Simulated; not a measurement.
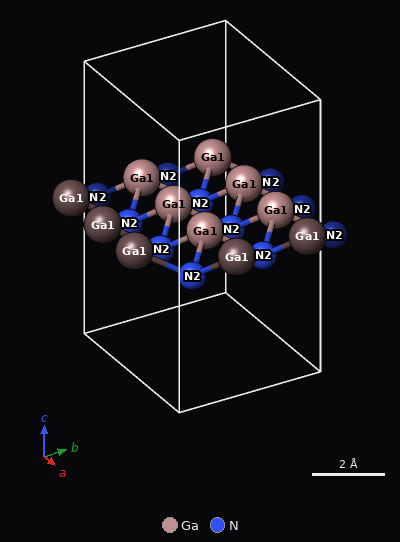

The structure as given in the input (ball-and-stick view of the 3 × 2 repeat of the cell, with the vacuum cut short, seen slightly off an axis; neighbours outside the cell are drawn fainter; atoms are numbered from 1 in the order of the input). Near neighbours in the crystal (not all of them lie inside the picture): Ga has 3 N at 1.89 Å; N has 3 Ga at 1.89 Å.

Single-point calculation, with input and output: GaN

The run: single-point calculation of GaN (slab, 2 atoms in the cell). Method and program: DFT LDA, scalar-relativistic, plane waves, PAW, PAW set soft_1, no spin polarisation.

Figures and captions count atoms from 1; the log counts them from 0 in places.

Input:
```yaml
crystal:
  lattice:
    - [2.917, 0.0, 0.0]
    - [-1.4585, 2.5261961029, 0.0]
    - [0.0, 0.0, 28.0]
  atoms:
    - { symbol: Ga, position: [0.3333333333, 0.6666666667, 0.5153035714] }
    - { symbol: "N", position: [0.6666666667, 0.3333333333, 0.4846964286] }
  periodic: [true, true, false]
basis:
  ecutwfc: 420
kpoints:
  mp_grid: { grid: [12, 12, 1] }
hamiltonian:
  xc: lda
  pseudopotentials: { kind: paw, paw: { folder: soft_1 } }
scf:
  occupations: { method: gaussian, width: 0.02 }
output:
  forces: true
  stress: true
  eigenvalues: true
  write_density: true
  write_potential: true
  elf: true
  volumetric_format: npy
```

Run as:
```bash
dft run input.yaml --threads 1 --pin off --max-ram 3072MiB --backend cpu --events-out ev --progress --plain --runs-dir out
```

The program's output:
```
Warning: [file] the record states the generating functional pbe (its physics header spells it `PBE`), which answers neither for hamiltonian.xc's functional nor for the lda family's — results may be inconsistent (PPs are generated against a specific XC)
Warning: [file] the record states the generating functional pbe (its physics header spells it `PBE`), which answers neither for hamiltonian.xc's functional nor for the lda family's — results may be inconsistent (PPs are generated against a specific XC)
Engine: dft, x86_64-unknown-linux-gnu
Pseudopotentials: kind: paw
Pseudopotential: Ga, paw, valence charge 13, recommended cutoff 420 eV (normal), [file]
Pseudopotential: N, paw, valence charge 5, recommended cutoff 420 eV (normal), [file]
Functional definition: SPW92
  exchange = slater_x
  correlation = pw_c
Crystal: 2 atoms, lattice volume = 206.330 Å³
Basis set: ecut = 420 eV, 3993 PW (Γ)
Bands: 13, of which v1, the nominal top of the filled ones, is band 9 counted from 1 (8 counted from 0)
Symmetry: 6 space group operations
Space group: P3m1 (ITA 156), of the structure as read, at distance tolerance 5.9e-5 Å
k-points: 19 of 144 (time reversal used)
Non-local potential: Ga, projectors of the file, l = 0: 2, l = 1: 2, l = 2: 3, l = 3: 1
Non-local potential: N, projectors of the file, l = 0: 2, l = 1: 2, l = 2: 1
PAW form: soft (Blöchl's): semilocal exchange-correlation on the pseudo side does not see the compensation charge
PAW frozen core: Ga, regenerated for the run's functional, and the local potential with it (the file was generated under x = pbe(κ = 0.804, μ = 0.2195149727645171), c = pbe(β = 0.06672455060314922))
PAW frozen core: N, regenerated for the run's functional, and the local potential with it (the file was generated under x = pbe(κ = 0.804, μ = 0.2195149727645171), c = pbe(β = 0.06672455060314922))
PAW one-centre angular grid: Ga, 590 points (default); XC on 64 Gauss nodes
PAW one-centre angular grid: N, 110 points (default); XC on 64 Gauss nodes
Initial density: superposition of atomic densities (neutral atoms: chi_scale 0, normalization atom)
Initial wavefunctions: pseudopotential atomic-orbital guess
Functional: x = slater, c = lda
SCF iter   1: F=—  HF=-4082.002478 eV  |F-HF|=—  |Δ(HF+E_count)|=         —  Δρ=5.69e-2  dr2=1.59e1  ethr=3.10e-3  ⟨swp⟩=9.5  Hψ=2108  notcnv=0
preconditioner: auto → none  [insulator: Δε(μ)=2.291 eV  Ē_g=16.973 eV  σ=0.020 eV  W_gap=1.00  n_scr=16 (ndim 8)  ℏωp=11.0 eV  f_vac=0.806  D(μ)=0.00/eV (n_scr^D=0)  ε∞_Penn≈1.4]
SCF iter   2: F=—  HF=-4099.341710 eV  |F-HF|=—  |Δ(HF+E_count)|=    1.73e1  Δρ=1.43e-1  dr2=4.86e2  ethr=3.10e-3  ⟨swp⟩=9.1  Hψ=1258  notcnv=0  defer=6  recentre
preconditioner: auto → LDOS  [insulator: Δε(μ)=0.066 eV  Ē_g=12.908 eV  σ=0.020 eV  W_gap=0.67  n_scr=16 (ndim 8)  ℏωp=11.0 eV  f_vac=0.824  D(μ)=2.14/eV (n_scr^D=12)  ε∞_Penn≈1.7  β→1.0]
SCF iter   3: F=—  HF=-4080.237364 eV  |F-HF|=—  |Δ(HF+E_count)|=    1.91e1  Δρ=3.42e-2  dr2=6.18e0  ethr=3.10e-3  ⟨swp⟩=5.0  Hψ=1059  notcnv=0  defer=5
SCF iter   4: F=—  HF=-4079.208058 eV  |F-HF|=—  |Δ(HF+E_count)|=    1.03e0  Δρ=4.67e-3  dr2=1.47e-1  ethr=3.10e-3  ⟨swp⟩=5.4  Hψ=802  notcnv=0  defer=2
SCF iter   5: F=—  HF=-4079.188947 eV  |F-HF|=—  |Δ(HF+E_count)|=   1.91e-2  Δρ=2.28e-3  dr2=7.39e-2  ethr=8.19e-4  ⟨swp⟩=4.9  Hψ=764  notcnv=0
SCF iter   6: F=—  HF=-4079.178503 eV  |F-HF|=—  |Δ(HF+E_count)|=   1.04e-2  Δρ=1.19e-3  dr2=6.58e-2  ethr=4.10e-4  ⟨swp⟩=4.1  Hψ=522  notcnv=0
SCF iter   7: F=—  HF=-4079.167374 eV  |F-HF|=—  |Δ(HF+E_count)|=   1.11e-2  Δρ=1.17e-3  dr2=4.74e-2  ethr=3.65e-4  ⟨swp⟩=4.2  Hψ=382  notcnv=0
SCF iter   8: F=—  HF=-4079.155030 eV  |F-HF|=—  |Δ(HF+E_count)|=   1.23e-2  Δρ=4.70e-4  dr2=1.27e-2  ethr=2.63e-4  ⟨swp⟩=4.3  Hψ=517  notcnv=0  defer=1
SCF iter   9: F=—  HF=-4079.149295 eV  |F-HF|=—  |Δ(HF+E_count)|=   5.73e-3  Δρ=2.16e-4  dr2=1.55e-4  ethr=7.08e-5  ⟨swp⟩=5.5  Hψ=638  notcnv=0  defer=1
SCF iter  10: F=—  HF=-4079.149378 eV  |F-HF|=—  |Δ(HF+E_count)|=   8.23e-5  Δρ=8.15e-5  dr2=1.20e-4  ethr=8.60e-7  ⟨swp⟩=5.2  Hψ=650  notcnv=0
SCF iter  11: F=—  HF=-4079.149378 eV  |F-HF|=—  |Δ(HF+E_count)|=   2.38e-7  Δρ=9.20e-5  dr2=2.15e-5  ethr=6.65e-7  ⟨swp⟩=4.9  Hψ=584  notcnv=0
SCF iter  12: F=—  HF=-4079.149402 eV  |F-HF|=—  |Δ(HF+E_count)|=   2.44e-5  Δρ=9.54e-5  dr2=3.08e-5  ethr=1.19e-7  ⟨swp⟩=3.7  Hψ=560  notcnv=0
SCF iter  13: F=—  HF=-4079.149399 eV  |F-HF|=—  |Δ(HF+E_count)|=   3.69e-6  Δρ=8.26e-6  dr2=1.56e-6  ethr=1.19e-7  ⟨swp⟩=2.1  Hψ=341  notcnv=0
SCF iter  14: F=—  HF=-4079.149399 eV  |F-HF|=—  |Δ(HF+E_count)|=   2.75e-7  Δρ=1.44e-5  dr2=1.63e-6  ethr=8.65e-9  ⟨swp⟩=2.3  Hψ=411  notcnv=0
SCF iter  15: F=—  HF=-4079.149399 eV  |F-HF|=—  |Δ(HF+E_count)|=   3.28e-8  Δρ=3.00e-6  dr2=1.81e-7  ethr=8.65e-9  ⟨swp⟩=1.7  Hψ=275  notcnv=0
SCF iter  16: F=-4079.149399 eV  HF=-4079.149399 eV  |F-HF|=7.43e-10  |Δ(HF+E_count)|=   4.62e-8  Δρ=1.09e-6  dr2=1.09e-8  ethr=5.56e-10  ⟨swp⟩=18.4  Hψ=2730  notcnv=0
SCF 1 converged in 16 iterations: F = -4079.149399 eV  dr2 = 1.09e-8
  greatest PAW one-centre occupation: 0.996 electrons in one spin orbital (limit 2), on the Ga atom at site 0 (counted from 0), in its partial waves of l = 2
```

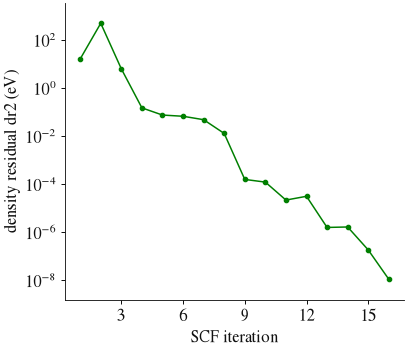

Convergence of the self-consistent field: density residual dr2 against the SCF iteration. The residual comes down, with one marked jump up, by a factor of about 30, at step 2.

```
WARN: The output density's exchange-correlation potential varies sharply where the density is thin. Do not read a vacuum level from v_tot or v_xc, or from such a field of the output density. On a cell that repeats whose density bears no net charge and no dipole along the vacuum's axis use v_es (v_loc + v_h of the components); under efield.dipole_correction with no amplitude use v_es + v_field, which holds any external_charges[].barrier, or the levels of the report's work_function block, which leave it out; under a non-zero efield.amplitude the vacuum is tilted and has no level; on a cell that repeats and bears such a dipole with no correction it is tilted too, and efield.dipole_correction with no amplitude gives each side of its ramp a level where efield: is served; in a cell that repeats whose density bears a net charge (total_charge, or a fill off its count) it is curved and has none; of a slab under crystal.periodic whose density bears no net charge use v_es, which has a level on each side, short of where the two are joined; of another it falls or rises all the way out and has none; of a slab beside external_charges read slab_vacuum_level instead, which it has where they leave it neutral. The grid or the basis barely resolves most such structure, and the values can differ between equally converged runs; as a rule a tighter scf.convergence.dr2_threshold does not remove it. Where the density itself ripples (under the LDA too) a higher basis.ecutwfc lessens it. The files hold the spikes' plane waves up to the density's cutoff. Files: v_tot_of_output_density and the like, and their columns of v_z.tsv (output.write_potential); v_xc_of_output_density and the like, and their columns of v_comp_z.tsv (output.write_potential_components). Measured: with its Gaussian average of σ = 0.25 Å subtracted twice, the exchange-correlation potential is over 0.1 eV at 18 of the grid points where the equally averaged density (valence and model cores) is under 1e-3 e/Å³, and 0.188 eV at the most among them, at an averaged density of 1.1e-5 e/Å³. The input density's (outcome.potential() and, of a run that writes arrays, v_tot and v_xc) is over 0.1 eV, so measured, at 18 points of its own thin density, 0.189 eV at the most. See output.write_potential in the manual, Limitations
SCF converged after 16 iterations
Free energy (F): -4079.149399 eV
Harris-Foulkes:  -4079.149399 eV  (|F-HF|=7.43e-10)
Internal energy: -4079.148627 eV  (E = F + TS)
E sigma→0 (E₀):  -4079.149013 eV
Entropy (-TS):   -0.000772 eV (-0.386 meV/atom)
Fermi energy:    -5.092736 eV
--- Per-component energies (eV) ---
  E_band       = -281.781526
  E_kinetic    = 238.037479
  E_local      = -26570.381636  (includes V_loc(G=0)·N_el)
  E_nonlocal   = -52.953447
  E_hartree    = 13332.595000
  E_xc         = -120.572464
  E_vxc        = -129.605484  (∫ρ·V_xc dr)
  E_paw        = -2034.715015  (= ΣΔE_a)
  E_vpaw       = -432.070335  (= ΣTr[D̂ρ^β])
  E_aug_tail   = 0.000584  (compensation charges beyond the density's cutoff)
  E_ewald      = 11127.032346
  E_core_change = 1.808525  (= ΣΔE_core)
  E_smearing   = -0.000772  (= −TS)
  E_closure    = -0.000000  (closes the sum)
  Σ components = -4079.149399   (vs F -4079.149399, Δ=0.00e0)
--- Forces (eV/Å), atoms counted from 1 ---
  atom   1  Ga    -0.00000000     0.00000000    -3.68726900
  atom   2  N      0.00000000     0.00000000     3.68738828
  max |Σ_I F_I| component: 1.19e-4 eV/Å
--- 2D stress c σ (N/m, compression-positive) ---
        7.374574      -0.000000       0.000000
       -0.000000       7.374574       0.000000
        0.000000       0.000000       0.000000
  P = ½ c Tr σ = 7.3746 N/m
--- Band table (eV; the first three rows and the last of 19) ---
  k-point 0: bands = ["-21.1576", "-19.5361", "-19.5361", "-19.2784", "-19.2784", "-19.1581", "-10.7663", "-5.2988", "-4.9678", "-4.9678", "-2.2490 (-2.2525°)", "-1.3695", "-0.2814"]
  k-point 1: bands = ["-21.1001", "-19.5404", "-19.5203", "-19.3004", "-19.2766", "-19.0846", "-10.6377", "-5.5713", "-5.1047", "-5.0879", "-2.0742 (-2.0780°)", "-1.1975", "-0.0949"]
  k-point 2: bands = ["-20.9664", "-19.5298", "-19.4828", "-19.3341", "-19.2654", "-18.8828", "-10.2787", "-6.7055", "-5.4032", "-4.8894", "-1.5883 (-1.5921°)", "-0.7033", "0.4177"]
  k-point 18: bands = ["-20.7225", "-19.5334", "-19.3372", "-19.3171", "-19.2524", "-16.4630", "-10.8623", "-9.5716", "-6.7097", "-3.2750", "-0.5425", "1.3174", "5.0370"]
  ° read free of the cell's end (the report's vacuum.weakly_bound_levels)
```

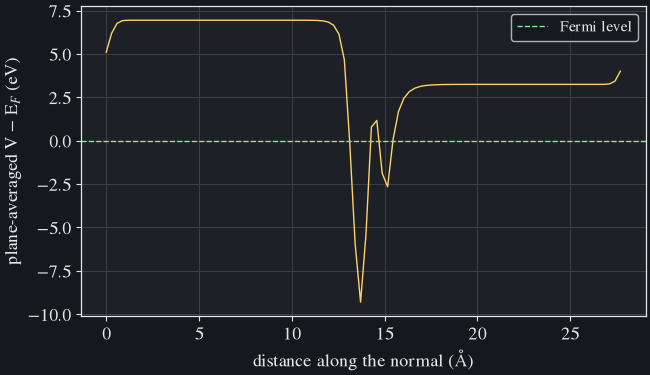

Plane average of the electrostatic potential energy of an electron across the cell, from the Fermi level. The vacuum level lies 3.24 eV above the Fermi level on the upper side and 6.94 eV on the lower.

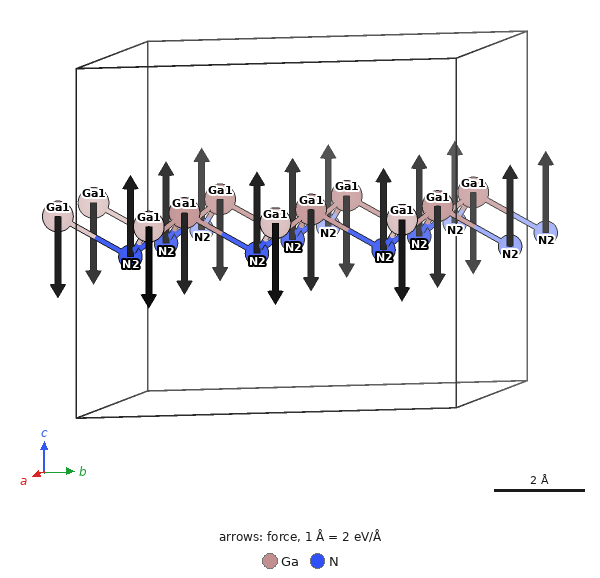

Forces on the atoms as black arrows (ball-and-stick view of the 2 × 3 repeat of the cell, with the vacuum cut short, seen slightly off an axis; neighbours outside the cell are drawn fainter; atoms are numbered from 1 in the order of the input). The largest act on N2 (3.69 eV/Å); Ga1 (3.69 eV/Å). The geometry is not a stationary point of this energy.

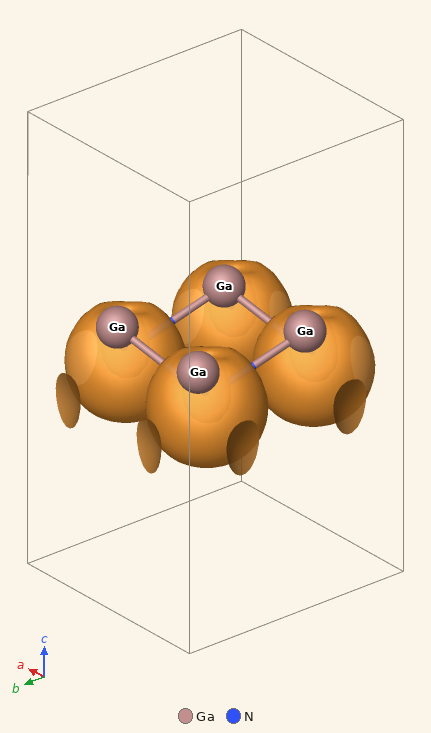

Isosurface of the ELF at 0.65 (orange), seen at an oblique angle. Only the valence region is drawn (cores and ρ < 0.01 e/Å³ removed). Sticks mark near contacts. Counts are for one cell; the picture repeats the cell along the surface.  Values along the shortest contacts: Ga–N (1.89 Å): the ELF is about 0.50 at the midpoint. In a PAW calculation such maps are meaningful between the atoms, not at the nuclei.

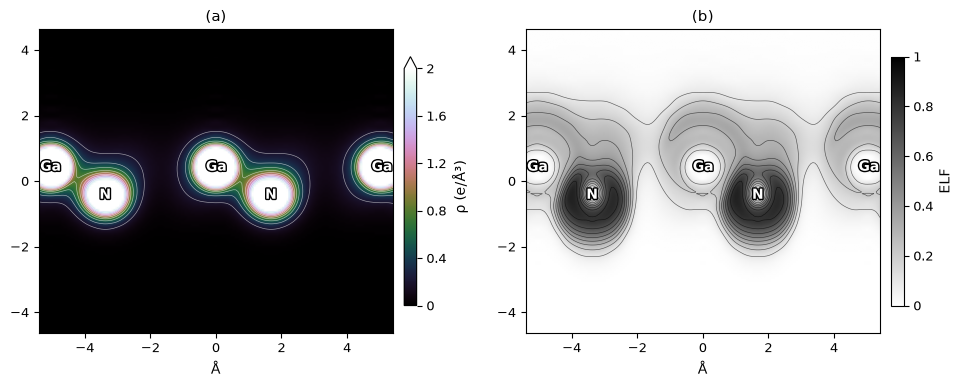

(a) valence charge density (pseudo); (b) electron localisation function on the (110) plane of the calculation cell, a cut from vacuum to vacuum. Atoms in the plane: Ga and N. Ga–N (1.89 Å): the density is about 0.82 e/Å³ at the midpoint; the ELF is about 0.50 at the midpoint. The density dies away to nearly zero in the vacuum.

Results in brief:

- outcome: converged
- electrons treated: 18
- free energy: −4079.1494 eV
- work function, top face: 3.24 eV
- work function, bottom face: 6.94 eV
- Fermi energy: −5.093 eV
- gap on the k-point mesh: none (metallic)
- work function (upper face): 3.24 eV
- largest force (length of the vector): 3.687 eV/Å
- hardware: 1 thread of Intel Xeon @ 2.50GHz (Skylake/Cascade Lake), 32 GiB of memory available, shared host
- wall time: 12 s
- peak memory: 0.42 GiB

Notes:

Warnings of the run: the PAW datasets were made with another functional; the exchange-correlation potential is rough where the density is thin.
